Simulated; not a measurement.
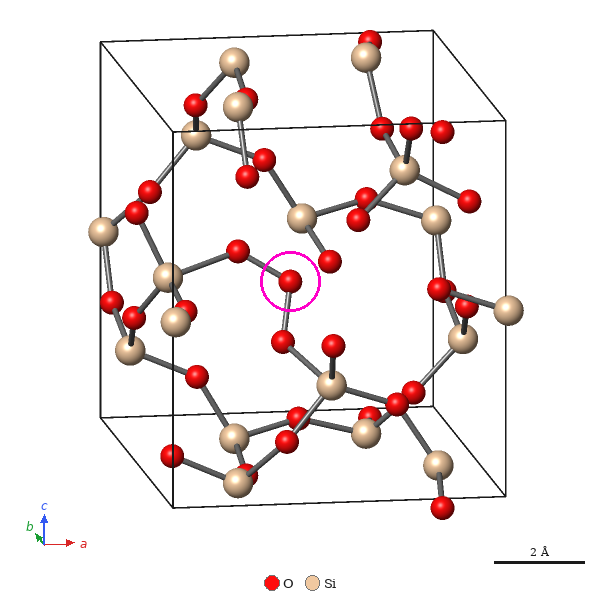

Crystal structure, ball-and-stick style, seen slightly off an axis. Lines trace the edges of the supercell. The host is SiO2, in a cell of 36 sites, and the cell carries a charge of +2. A ring marks the defect's site.

Which defect is modelled here, and what are its neighbours?

Answer. Oxygen on a silicon site (an antisite). It is bonded to two O in a bent arrangement at about 1.3 Å.

The atoms were relaxed in the host's cell with DFT PBE, scalar-relativistic, plane waves, PAW.

Cost: the PBE relaxation behind this (36 atoms in its input) took 2.3 min of wall time on 4 threads of Arm Neoverse V2, with a peak memory of 1.4 GiB. The machine was shared, and the program was a development build.
